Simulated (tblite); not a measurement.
## Geometry relaxation, with input and output: C$_{4}$H$_{9}$N

C$_{4}$H$_{9}$N, SMILES CC1(C)CN1, computed with GFN2-xTB geometry optimisation, gas phase (tblite 0.8.0).

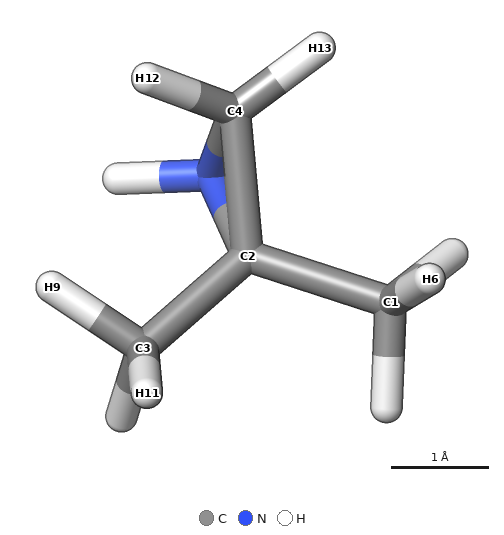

Figure 1. The starting structure (stick view, seen at a tilt; atoms are numbered from 1 in the order of the input).

**Input**
```
{"job": {"xc": "GFN2-xTB", "basis": "xTB", "kind": "relax"}, "charge": 0, "multiplicity": 1}
C      1.561000    -0.138800    -0.461500
C      0.031700     0.002300    -0.162400
C     -0.740000    -1.263000     0.095000
C     -0.298200     1.306200     0.532500
N     -0.735100     1.013700    -0.766100
H      2.150600    -0.118000     0.422900
H      1.650500    -1.093300    -0.990300
H      1.888000     0.714600    -1.118400
H     -1.735000    -0.912800     0.505900
H     -1.052700    -1.705100    -0.889800
H     -0.381600    -1.976800     0.789300
H     -1.050500     1.203800     1.400400
H      0.447100     2.099100     0.646100
H     -1.738500     0.866100    -0.939800
```

The first line tells a small driver script what to run in tblite; the rest is the geometry in Å.

Run on 1 CPU thread, shared host.

Run as:
```bash
OMP_NUM_THREADS=1 python <driver script> task.json out
```

**Log**
```
step      E/eV     max force
  0    -436.02372    2.962
  1    -436.34580    1.475
  2    -436.41968    0.736
  3    -436.47655    0.589
  4    -436.50594    0.398
  5    -436.52602    0.444
  6    -436.54129    0.336
  7    -436.55452    0.328
  8    -436.56624    0.290
  9    -436.57626    0.241
 10    -436.58482    0.237
 11    -436.59221    0.264
 12    -436.59901    0.244
 13    -436.60542    0.204
 14    -436.61106    0.178
 15    -436.61543    0.165
 16    -436.61852    0.168
 17    -436.62051    0.125
 18    -436.62168    0.100
 19    -436.62242    0.062
 20    -436.62301    0.071
 21    -436.62357    0.063
 22    -436.62414    0.077
 23    -436.62475    0.060
 24    -436.62540    0.066
 25    -436.62607    0.064
 26    -436.62667    0.060
 27    -436.62722    0.053
 28    -436.62787    0.065
 29    -436.62878    0.095
 30    -436.63004    0.113
 31    -436.63142    0.097
 32    -436.63250    0.079
 33    -436.63322    0.066
 34    -436.63390    0.084
 35    -436.63474    0.104
 36    -436.63570    0.107
 37    -436.63674    0.090
 38    -436.63787    0.090
 39    -436.63910    0.091
 40    -436.64033    0.091
 41    -436.64142    0.080
 42    -436.64208    0.123
 43    -436.64299    0.148
 44    -436.64384    0.107
 45    -436.64521    0.062
 46    -436.64560    0.051
 47    -436.64615    0.053
 48    -436.64642    0.040
 49    -436.64662    0.028
 50    -436.64674    0.023
 51    -436.64681    0.019
 52    -436.64686    0.016
 53    -436.64691    0.013
 54    -436.64695    0.014
 55    -436.64697    0.011
 56    -436.64700    0.014
 57    -436.64702    0.016
 58    -436.64703    0.013
 59    -436.64704    0.009
 60    -436.64705    0.009
 61    -436.64706    0.009
 62    -436.64707    0.010
 63    -436.64707    0.009
 64    -436.64708    0.004
```

**Trajectory as extended XYZ (Å, eV, eV/Å), 12 frames, from step=0 to step=64**
```
14
Properties=species:S:1:pos:R:3:forces:R:3 step=0 energy=-436.02372
C     1.5610   -0.1388   -0.4615   -1.6160   0.4230  -1.9050
C     0.0317    0.0023   -0.1624    1.7420   0.0760   1.1860
C    -0.7400   -1.2630    0.0950   -2.4260   0.9060  -0.5540
C    -0.2982    1.3062    0.5325   -1.1260  -0.9230   2.4210
N    -0.7351    1.0137   -0.7661   -0.5880   1.4180  -2.5330
H     2.1506   -0.1180    0.4229    0.1700  -0.1380   0.6570
H     1.6505   -1.0933   -0.9903    0.4730   0.3050   0.0490
H     1.8880    0.7146   -1.1184   -0.3480  -0.9490   0.5390
H    -1.7350   -0.9128    0.5059    0.7490  -0.4280  -0.0850
H    -1.0527   -1.7051   -0.8898    0.7670   0.0310   0.8190
H    -0.3816   -1.9768    0.7893    0.7440  -0.5620   0.2770
H    -1.0505    1.2038    1.4004    1.0970   0.4350  -1.0890
H     0.4471    2.0991    0.6461   -0.3340  -0.4300  -0.0200
H    -1.7385    0.8661   -0.9398    0.6970  -0.1640   0.2380
14
Properties=species:S:1:pos:R:3:forces:R:3 step=5 energy=-436.52602
C     1.5030   -0.1448   -0.4885    0.0360  -0.0410  -0.1690
C     0.0393    0.0260   -0.1392    0.0200  -0.0050  -0.1080
C    -0.7877   -1.2209    0.1049   -0.1370  -0.0480  -0.0430
C    -0.3252    1.2687    0.5650   -0.0890   0.1170   0.1320
N    -0.6986    1.0880   -0.8186    0.0490  -0.1700  -0.0010
H     2.1135   -0.1361    0.4095   -0.0410  -0.0850   0.1830
H     1.6838   -1.0790   -1.0072   -0.0600  -0.1080  -0.1210
H     1.8528    0.6725   -1.1134   -0.1660   0.0320  -0.0750
H    -1.7488   -0.9271    0.5315    0.0310  -0.1040   0.0500
H    -0.9896   -1.7104   -0.8496    0.0660   0.0010  -0.0130
H    -0.3384   -1.9619    0.7602    0.2340   0.1740   0.0890
H    -1.0400    1.2372    1.3723   -0.3040   0.0450   0.0040
H     0.4123    2.0409    0.6658    0.3460   0.1430   0.2380
H    -1.6791    0.8449   -0.9290    0.0140   0.0490  -0.1650
14
Properties=species:S:1:pos:R:3:forces:R:3 step=11 energy=-436.59221
C     1.4842   -0.1643   -0.5036   -0.0740   0.0210   0.0260
C     0.0266    0.0344   -0.1297   -0.0500  -0.0830  -0.2220
C    -0.7825   -1.2210    0.1117    0.0780   0.0050   0.0410
C    -0.3283    1.2816    0.5817   -0.0900   0.0150  -0.0740
N    -0.6681    1.1053   -0.8212    0.0190   0.0020  -0.0140
H     2.0750   -0.1760    0.4118    0.1120  -0.0260  -0.1020
H     1.6599   -1.0946   -1.0452   -0.1700   0.0920   0.0610
H     1.7963    0.6664   -1.1325    0.0650  -0.0310   0.0790
H    -1.7473   -0.9730    0.5548    0.0290  -0.0560   0.0000
H    -0.9584   -1.7236   -0.8426    0.0510  -0.0300   0.1280
H    -0.2529   -1.8939    0.7801   -0.0050  -0.0760   0.0170
H    -1.1111    1.2702    1.3303   -0.0140   0.0130   0.0140
H     0.4519    2.0155    0.7537   -0.1070  -0.0540   0.0030
H    -1.6479    0.8709   -0.9854    0.1550   0.2090   0.0430
14
Properties=species:S:1:pos:R:3:forces:R:3 step=17 energy=-436.62051
C     1.4671   -0.1653   -0.5071   -0.0070  -0.0180  -0.0020
C     0.0117    0.0390   -0.1402    0.0240   0.0040   0.0920
C    -0.7639   -1.2323    0.1272    0.0140   0.0230  -0.0060
C    -0.3468    1.2844    0.5773    0.0280   0.0100   0.0200
N    -0.6366    1.1296   -0.8377   -0.0540   0.0330   0.1080
H     2.0893   -0.2097    0.3862   -0.0390  -0.0380  -0.0180
H     1.5858   -1.0925   -1.0616    0.0400   0.0170  -0.0540
H     1.7962    0.6664   -1.1234    0.0360  -0.0200  -0.0010
H    -1.7335   -1.0167    0.5720   -0.0110   0.0090   0.0190
H    -0.9284   -1.7627   -0.8100    0.0250  -0.0590   0.0070
H    -0.2061   -1.8790    0.8027   -0.0290   0.0210  -0.0120
H    -1.1584    1.2838    1.2988    0.0290  -0.0340  -0.0620
H     0.4419    1.9911    0.8018   -0.0470   0.0350  -0.0280
H    -1.6209    0.9620   -1.0223   -0.0100   0.0170  -0.0620
14
Properties=species:S:1:pos:R:3:forces:R:3 step=23 energy=-436.62475
C     1.4627   -0.1698   -0.5121    0.0390  -0.0040  -0.0180
C     0.0103    0.0420   -0.1381    0.0270   0.0180   0.0260
C    -0.7606   -1.2318    0.1323   -0.0020   0.0000   0.0080
C    -0.3478    1.2860    0.5840   -0.0230   0.0040  -0.0340
N    -0.6360    1.1379   -0.8289    0.0210   0.0000  -0.0560
H     2.0837   -0.2337    0.3793   -0.0080  -0.0350   0.0220
H     1.5816   -1.0860   -1.0835   -0.0180  -0.0320  -0.0360
H     1.8065    0.6616   -1.1191    0.0070   0.0530   0.0080
H    -1.7320   -1.0219    0.5756   -0.0230   0.0180  -0.0120
H    -0.9138   -1.7797   -0.7969   -0.0040   0.0050  -0.0190
H    -0.2033   -1.8721    0.8124    0.0140   0.0200   0.0440
H    -1.1668    1.2753    1.2940    0.0170  -0.0140   0.0370
H     0.4289    2.0067    0.8060   -0.0270  -0.0140   0.0090
H    -1.6162    0.9837   -1.0412   -0.0210  -0.0180   0.0190
14
Properties=species:S:1:pos:R:3:forces:R:3 step=29 energy=-436.62878
C     1.4673   -0.1756   -0.5226   -0.0390   0.0170   0.0190
C     0.0173    0.0466   -0.1402   -0.0420   0.0010  -0.0680
C    -0.7550   -1.2251    0.1406   -0.0190  -0.0050  -0.0060
C    -0.3545    1.2879    0.5787    0.0310  -0.0290   0.0490
N    -0.6370    1.1385   -0.8328    0.0000  -0.0100  -0.0240
H     2.0742   -0.2840    0.3746    0.0370  -0.0140  -0.0250
H     1.5714   -1.0777   -1.1238   -0.0250   0.0680   0.0010
H     1.8237    0.6750   -1.0980    0.0130  -0.0260   0.0490
H    -1.7356   -1.0128    0.5653    0.0210   0.0260  -0.0130
H    -0.8968   -1.7871   -0.7832    0.0300  -0.0040   0.0270
H    -0.2031   -1.8470    0.8431   -0.0130  -0.0010   0.0000
H    -1.1614    1.2546    1.3011   -0.0680  -0.0050  -0.0040
H     0.4029    2.0218    0.8108    0.0890   0.0280  -0.0170
H    -1.6161    0.9831   -1.0498   -0.0130  -0.0460   0.0110
14
Properties=species:S:1:pos:R:3:forces:R:3 step=34 energy=-436.63390
C     1.4660   -0.1780   -0.5296    0.0120   0.0020  -0.0050
C     0.0203    0.0534   -0.1494    0.0170  -0.0130   0.0550
C    -0.7498   -1.2138    0.1504    0.0210  -0.0120   0.0060
C    -0.3575    1.2866    0.5779   -0.0270   0.0350  -0.0300
N    -0.6438    1.1387   -0.8375   -0.0100  -0.0090   0.0380
H     2.0716   -0.3633    0.3560   -0.0250  -0.0110   0.0140
H     1.5423   -1.0416   -1.1858    0.0250   0.0160  -0.0480
H     1.8551    0.6933   -1.0461    0.0040   0.0310  -0.0090
H    -1.7388   -0.9875    0.5456   -0.0080  -0.0240  -0.0220
H    -0.8609   -1.8062   -0.7566   -0.0150  -0.0290  -0.0030
H    -0.2097   -1.8063    0.8862   -0.0210  -0.0230   0.0140
H    -1.1679    1.2263    1.2980    0.0180   0.0790  -0.0210
H     0.3910    2.0343    0.8081   -0.0110  -0.0540  -0.0170
H    -1.6206    0.9621   -1.0535    0.0200   0.0110   0.0270
14
Properties=species:S:1:pos:R:3:forces:R:3 step=40 energy=-436.64033
C     1.4673   -0.1748   -0.5393   -0.0040  -0.0040   0.0040
C     0.0240    0.0513   -0.1429   -0.0210   0.0070  -0.0220
C    -0.7412   -1.2153    0.1648   -0.0440  -0.0370   0.0070
C    -0.3623    1.2904    0.5724    0.0520  -0.0180   0.0050
N    -0.6473    1.1282   -0.8382    0.0230   0.0130  -0.0710
H     2.0552   -0.4562    0.3341    0.0050   0.0070  -0.0580
H     1.5255   -0.9753   -1.2758    0.0160   0.0250   0.0370
H     1.8845    0.7265   -0.9820   -0.0480  -0.0100   0.0770
H    -1.7458   -0.9812    0.5107   -0.0440  -0.0240   0.0260
H    -0.8226   -1.8420   -0.7219    0.0330  -0.0030  -0.0340
H    -0.2314   -1.7821    0.9403    0.0100  -0.0190   0.0280
H    -1.1785    1.2580    1.2856    0.0190  -0.0150   0.0270
H     0.3935    2.0275    0.7976    0.0460   0.0710  -0.0030
H    -1.6236    0.9431   -1.0415   -0.0440   0.0090  -0.0240
14
Properties=species:S:1:pos:R:3:forces:R:3 step=46 energy=-436.64560
C     1.4616   -0.1753   -0.5461    0.0060   0.0000   0.0130
C     0.0206    0.0469   -0.1408    0.0010   0.0020  -0.0140
C    -0.7421   -1.2216    0.1809    0.0040   0.0270  -0.0060
C    -0.3553    1.2973    0.5611    0.0070  -0.0280   0.0230
N    -0.6513    1.1188   -0.8463    0.0110  -0.0250  -0.0150
H     2.0424   -0.5449    0.2967   -0.0100  -0.0090   0.0210
H     1.5165   -0.9061   -1.3511   -0.0110   0.0200   0.0060
H     1.8973    0.7565   -0.8944   -0.0250   0.0040   0.0020
H    -1.7627   -0.9887    0.4835    0.0140  -0.0450  -0.0120
H    -0.7759   -1.8735   -0.6929   -0.0030   0.0270   0.0420
H    -0.2553   -1.7590    0.9940   -0.0090   0.0180  -0.0280
H    -1.1669    1.2729    1.2796   -0.0040  -0.0120   0.0300
H     0.3993    2.0406    0.7791    0.0260   0.0020  -0.0440
H    -1.6308    0.9342   -1.0395   -0.0070   0.0200  -0.0160
14
Properties=species:S:1:pos:R:3:forces:R:3 step=52 energy=-436.64686
C     1.4597   -0.1749   -0.5448   -0.0120   0.0060  -0.0030
C     0.0189    0.0453   -0.1404   -0.0120  -0.0040  -0.0010
C    -0.7419   -1.2220    0.1855   -0.0020  -0.0060  -0.0050
C    -0.3525    1.2974    0.5590   -0.0030   0.0040  -0.0050
N    -0.6522    1.1154   -0.8482   -0.0050  -0.0090   0.0010
H     2.0348   -0.5717    0.2899   -0.0130   0.0050  -0.0010
H     1.5123   -0.8798   -1.3719    0.0020  -0.0050   0.0030
H     1.8955    0.7661   -0.8662    0.0140   0.0000   0.0060
H    -1.7684   -0.9996    0.4733    0.0050   0.0030   0.0020
H    -0.7623   -1.8809   -0.6816    0.0060  -0.0060  -0.0020
H    -0.2611   -1.7500    1.0073    0.0050   0.0070  -0.0050
H    -1.1601    1.2764    1.2828    0.0130   0.0060   0.0070
H     0.4069    2.0405    0.7614    0.0030  -0.0030   0.0060
H    -1.6324    0.9359   -1.0424   -0.0010   0.0020  -0.0030
14
Properties=species:S:1:pos:R:3:forces:R:3 step=58 energy=-436.64703
C     1.4576   -0.1741   -0.5449    0.0060  -0.0020   0.0010
C     0.0165    0.0453   -0.1420    0.0030   0.0000  -0.0050
C    -0.7416   -1.2231    0.1846    0.0010  -0.0010   0.0010
C    -0.3524    1.2979    0.5580    0.0020   0.0010  -0.0030
N    -0.6544    1.1152   -0.8489   -0.0060   0.0100   0.0050
H     2.0287   -0.5730    0.2914   -0.0030  -0.0040   0.0010
H     1.5125   -0.8779   -1.3729    0.0020   0.0000   0.0030
H     1.8977    0.7667   -0.8614   -0.0010  -0.0020   0.0000
H    -1.7680   -1.0018    0.4727   -0.0050  -0.0010   0.0000
H    -0.7597   -1.8840   -0.6811    0.0010  -0.0010  -0.0020
H    -0.2591   -1.7478    1.0072    0.0050  -0.0010   0.0010
H    -1.1561    1.2793    1.2862    0.0010   0.0000  -0.0080
H     0.4102    2.0384    0.7590   -0.0030  -0.0010  -0.0020
H    -1.6346    0.9369   -1.0440   -0.0030   0.0020   0.0070
14
Properties=species:S:1:pos:R:3:forces:R:3 step=64 energy=-436.64708
C     1.4575   -0.1743   -0.5448   -0.0020  -0.0010   0.0000
C     0.0159    0.0457   -0.1436    0.0010   0.0010   0.0030
C    -0.7413   -1.2231    0.1842    0.0010   0.0010  -0.0010
C    -0.3519    1.2982    0.5572    0.0000   0.0000   0.0010
N    -0.6560    1.1164   -0.8490    0.0020  -0.0020  -0.0020
H     2.0261   -0.5749    0.2924    0.0000   0.0010   0.0010
H     1.5137   -0.8778   -1.3728   -0.0010  -0.0020  -0.0030
H     1.8989    0.7663   -0.8600    0.0010  -0.0010   0.0010
H    -1.7682   -1.0032    0.4722    0.0010   0.0000   0.0000
H    -0.7586   -1.8848   -0.6809    0.0000   0.0000  -0.0020
H    -0.2574   -1.7466    1.0070    0.0000   0.0010   0.0000
H    -1.1555    1.2798    1.2852   -0.0020   0.0000   0.0020
H     0.4107    2.0385    0.7581    0.0000   0.0010  -0.0010
H    -1.6367    0.9381   -1.0414   -0.0010   0.0010   0.0010
```

**Results in brief**

- outcome: converged
- total energy: −436.6471 eV
- peak memory: 0.18 GiB

Run time: the GFN2-xTB geometry optimisation behind this (14 atoms in its input) took 0.26 s of wall time on one thread of Intel Xeon at 2.6 GHz. The machine was shared with other jobs, which can slow a run.
